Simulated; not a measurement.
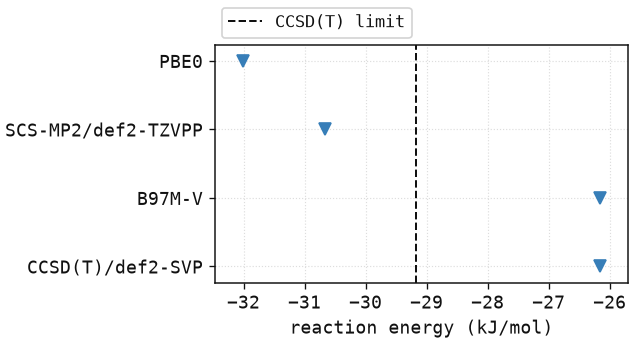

Electronic reaction energy of AlSi₂H₇S ([SiH3][AlH][S][SiH3]) + HBr (Br) → SiH₃Br ([SiH3]Br) + AlSiH₅S ([SiH3][AlH][SH]) (SMILES in brackets) at several levels (functionals in def2-TZVPP unless a basis is named), isolated molecules at PBE0-D4 triple-zeta geometries, minima by their frequencies, no zero-point or thermal terms. The line is frozen-core CCSD(T) at the basis limit (MP2 extrapolated from triple and quadruple zeta, plus CCSD(T) less MP2 in a smaller set). No dispersion term is added to PBE0. The distance of SCS-MP2/def2-TZVPP and CCSD(T)/def2-SVP to the limit includes basis error.

### What range do the values span, the line included?

From −32.0 kJ/mol (PBE0) to −26.2 kJ/mol (CCSD(T)/def2-SVP).

### Give the values.

```csv
level,kJ/mol,less CCSD(T) limit
PBE0,−32.0,−2.8
SCS-MP2/def2-TZVPP,−30.7,−1.5
B97M-V,−26.2,3.0
CCSD(T)/def2-SVP,−26.2,3.0
CCSD(T) limit,−29.2,0.0
```

Caveats: no scalar relativity up to krypton; outer-core shells are correlated without core-valence functions, which makes the correlated values less sure; one conformer of each flexible molecule.
